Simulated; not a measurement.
# CuTe: from a guess to a relaxed structure

The task: take a trial cell of CuTe to zero force and stress.

Computed with an electronic-structure code (DFT PBE, scalar-relativistic, plane waves, PAW, unless a step's input says otherwise).

## 1. The starting structure

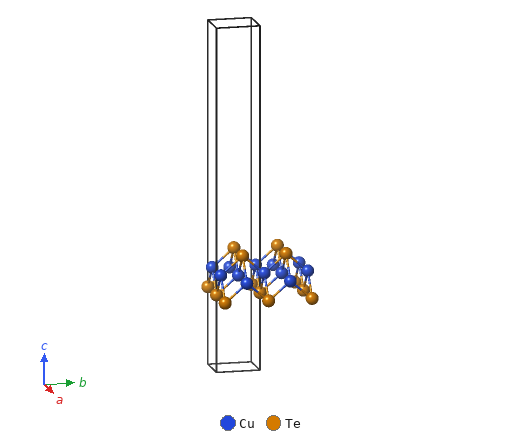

The starting structure, seen slightly off an axis (copper blue, tellurium orange). 2×2×1 cells are drawn. Atoms on the faces are drawn again on the opposite ones.

Structure file:

```
CELL_PARAMETERS angstrom
3.32024 0.00000 0.00000
0.00000 3.97768 0.00000
0.00000 0.00000 31.45731
ATOMIC_POSITIONS crystal
Cu 0.00000 0.50000 0.27870
Cu 0.50000 0.00000 0.29350
Te 0.00000 0.00000 0.22506
Te 0.50000 0.50000 0.34714
```

The start is the relaxed end of an invented cell (made as: species swapped into a sheet of the CuTe type), taken up again for a closer look.

It is a sheet, periodic along a and b, with vacuum along c; volumes and pressures of the box carry no meaning, and space groups named for it are those of the box.

## 2. Probe: one point on a coarse mesh

input.yaml reads:

```yaml
crystal:
  lattice:
    - [3.32024, 0.0, 0.0]
    - [0.0, 3.977683, 0.0]
    - [0.0, 0.0, 31.457305]
  atoms:
    - { symbol: Cu, position: [0.0, 0.5, 0.2787] }
    - { symbol: Cu, position: [0.5, 0.0, 0.293504] }
    - { symbol: Te, position: [0.0, 0.0, 0.225065] }
    - { symbol: Te, position: [0.5, 0.5, 0.34714] }
  periodic: [true, true, false]
basis:
  ecutwfc: 420
kpoints:
  mp_grid: { grid: [6, 4, 1] }
hamiltonian:
  xc: pbe
scf:
  occupations: { method: gaussian, width: 0.1 }
  lower_state_search: "off"
output:
  forces: true
  stress: true
  eigenvalues: true
```

Run with:

```bash
> dft run input.yaml --threads 1 --pin off --max-ram 3072MiB --backend cpu --events-out ev --progress --plain --runs-dir out
```

The log of the run, shortened:

```text
[...]
SCF converged after 8 iterations
an eigenvalue changed by more than its tolerance at an iteration that met the thresholds in force, so the SCF went on 1 time: the last check found none over its tolerance
Free energy (F): -27210.482533 eV
[...]
E sigma→0 (E₀):  -27210.478751 eV
Entropy (-TS):   -0.007564 eV (-1.891 meV/atom)
Fermi energy:    -4.366240 eV
[...]
--- Forces (eV/Å), atoms counted from 1 ---
  atom   1  Cu    -0.00000000    -0.00000000     0.00152768
  atom   2  Cu     0.00000000     0.00000000    -0.00152768
  atom   3  Te    -0.00000000    -0.00000000     0.18237928
  atom   4  Te     0.00000000     0.00000000    -0.18237928
[...]
--- 2D stress c σ (N/m, compression-positive) ---
        0.866454       0.000000       0.000000
        0.000000      -0.267757       0.000000
        0.000000       0.000000       0.000000
  P = ½ c Tr σ = 0.2993 N/m
--- Band table (eV; the first three rows and the last of 12) ---
[...]
  ° read free of the cell's end (the report's vacuum.weakly_bound_levels)
```

Wall time 19 s (1 thread of Arm Neoverse V2, shared host); peak memory 0.61 GiB.

From the probe: largest force 0.18 eV/Å, gap on this mesh none (metal). The relaxation goes to the converged mesh at once.

## 3. Final relaxation

Changes to input.yaml since step 2:

```diff
@@ -14,3 +14,3 @@
 kpoints:
-  mp_grid: { grid: [6, 4, 1] }
+  mp_grid: { grid: [14, 12, 1] }
 hamiltonian:
@@ -19,3 +19,2 @@
   occupations: { method: gaussian, width: 0.1 }
-  lower_state_search: "off"
 output:
@@ -24 +23,10 @@
   eigenvalues: true
+  write_density: true
+  write_potential: true
+  elf: true
+  volumetric_format: npy
+relax:
+  adjacent_minimum: "off"
+  f_tol: 0.01
+  max_steps: 80
+  cell: { stress_2d_tol: 0.02 }
```

Run with:

```bash
> dft run input.yaml --threads 1 --pin off --max-ram 3072MiB --backend cpu --events-out ev --progress --plain --runs-dir out
```

The log of the run, shortened:

```text
Warning: the atoms were moved onto the symmetric positions of the space group found under crystal.symmetry.tolerance 1.0e-5 (fractional; no operation is sought that the atoms, as they stand in a round, miss by more than twice it, and no atom is moved by as much as it), and the run uses [...]
Warning: RAYON_NUM_THREADS=1 ignored (pool sized by the plan → 1); use --threads N
[...]
Pseudopotentials: kind: paw
Pseudopotential: Cu, paw, valence charge 19, recommended cutoff 420 eV (normal), Cu.paw
Pseudopotential: Te, paw, valence charge 16, recommended cutoff 420 eV (normal), Te.paw
Functional definition: PBE
[...]
Crystal: 4 atoms, lattice volume = 415.452 Å³
Basis set: ecut = 420 eV, 8163 PW (Γ), exchange–correlation on 48×54×432 points (8 copies of the dense FFT grid, shifted against one another)
Bands: 42, of which v1, the nominal top of the filled ones, is band 35 counted from 1 (34 counted from 0)
Symmetry: 8 space group operations
Space group: Pmmn (ITA 59), of the structure as read, at distance tolerance 7.5e-5 Å
k-points: 56 of 168
[...]
--- Forces (eV/Å), atoms counted from 1 ---
  atom   1  Cu     0.00000000     0.00000000    -0.00296651
  atom   2  Cu    -0.00000000    -0.00000000     0.00296651
  atom   3  Te     0.00000000     0.00000000    -0.00014451
  atom   4  Te    -0.00000000    -0.00000000     0.00014451
[...]
--- 2D stress c σ (N/m, compression-positive) ---
        0.016090       0.000000       0.000000
        0.000000       0.017367       0.000000
        0.000000       0.000000       0.000000
  P = ½ c Tr σ = 0.0167 N/m
--- Band table (eV; the first three rows and the last of 56) ---
[...]
  ° read free of the cell's end (the report's vacuum.weakly_bound_levels)
--- Relaxed structure (1 steps of the walk, 1 accepted, 1 SCFs on fresh bases) ---
  F+E_penalty+E_count = -27210.50918317 eV   max|allowed force component| = 2.967e-3 eV/Å   (the final SCF, on the basis selected at the relaxed cell)
  cell:  # Å, volume = 415.4523 Å³
    - [3.32024, 0.0, 0.0]
    - [0.0, 3.977683, 0.0]
    - [0.0, 0.0, 31.457305]
  atoms:
    - { symbol: Cu, position: [0.0, 0.5, 0.2787002499999999] }
    - { symbol: Cu, position: [0.49999999999999994, 0.0, 0.29350424999999997] }
    - { symbol: Te, position: [0.0, 0.0, 0.22506474999999998] }
    - { symbol: Te, position: [0.49999999999999994, 0.5, 0.34713975] }
```

It took 3.9 min on 1 thread of Arm Neoverse V2, shared host; peak memory 0.99 GiB.

The steps of the relaxation:

```tsv
step	energy from step 1 (eV/cell)	largest force component (eV/Å)	area (Å²)
1	0.0000	0.0030	13.207
2	0.0000	0.0030	13.207
```

Step 1 is the start. The plane-wave basis is chosen anew at step 2, where the geometry repeats and the energy can jump.

```tsv
	before	after
a (Å)	3.320	3.320
b (Å)	3.978	3.978
γ (°)	90.0	90.0
area (Å²/atom)	3.30	3.30
thickness between outermost nuclei (Å)	3.84	3.84
shortest distance (Å)	2.608	2.608
layer group	pmmn (No. 46)	pmmn (No. 46)
```

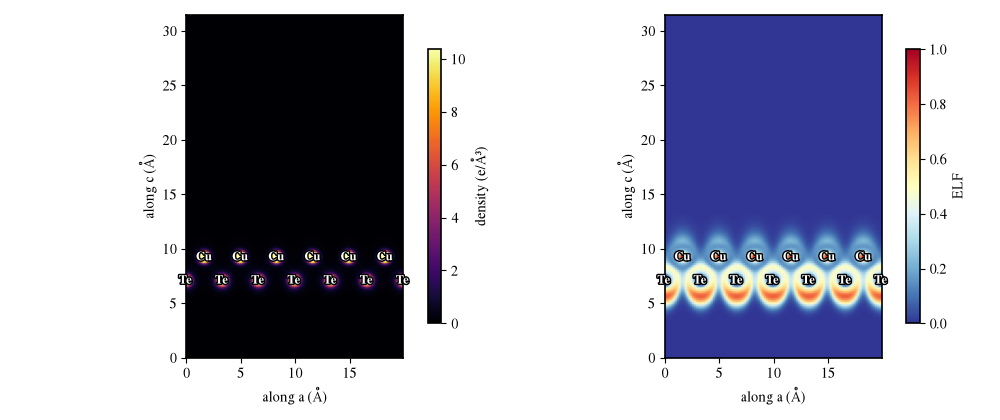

Density (left) and ELF (right) in a lattice plane of the grid's cell (edges 3.32 and 31.46 Å, at 0.000 of the third edge), which holds Cu and Te. Only atoms in the plane are labelled; the density scale stops at 10.37 e/Å³. Both are smooth fields of the valence electrons: close to the nuclei they are not physical.

Outside the cores ELF peaks at 0.83 beside Te, off the lines to its neighbours, 1.4 Å from Te.

## 4. Summary of results

| quantity | value |
| --- | --- |
| symmetry at the end (tolerance 0.05 Å) | layer group pmmn (No. 46) |
| relaxed cell | a = 3.320 Å, b = 3.978 Å, γ = 90.0° |
| area | 3.30 Å²/atom |
| thickness between outermost nuclei | 3.84 Å |
| energy over the elements | -0.06 eV/atom |
| gap on the mesh | none (metal) |

In words: The layer group pmmn (No. 46) is kept, at nearly the size of the first guess. It lies below the elements, which doesn't yet make it stable: competing phases were not computed in this session. No finished test with a distortion of lower symmetry is shown, so the end may be a saddle point. Spin-orbit coupling is left out for Te.
